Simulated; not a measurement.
The Ac³⁺ ion in the configuration [Rn]. The calculation used the in-house radial solver at this level: scalar-relativistic Kohn-Sham, PBE, spin-polarised, spherical densities, finite nucleus.

```
Z 89
configuration [Rn] 7s0 5f0 6d0 7p0
relativity scalar-relativistic
functional pbe,pbe
spin polarised
nucleus finite rms 5.6697 fm
c 137.035999084
```

The run was one of a batch (task.json lists them), launched with:
```bash
python run_ks.py task.json out
```

Wanted: the screened charge −r V(r) of the Kohn-Sham potential.

Close to the nucleus it reaches 88.7, near the nuclear charge 89; inside the finite nucleus, left of the plot, it would fall to zero. It falls through 46, midway between the nuclear and the ionic charge, at r = 0.14 bohr, and stands at 3.09 at the end of the plot (r = 6.1 bohr); the net charge is +3. The exact potential would level off one unit above the net charge.

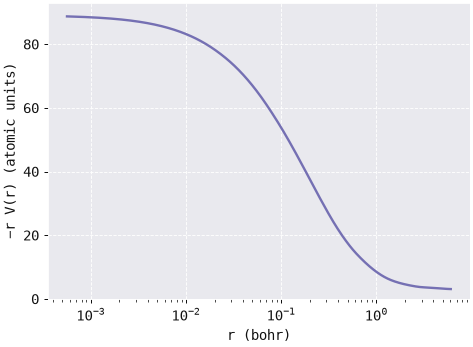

Timing: the run behind this took 18 s of wall time on one thread (processor not recorded).
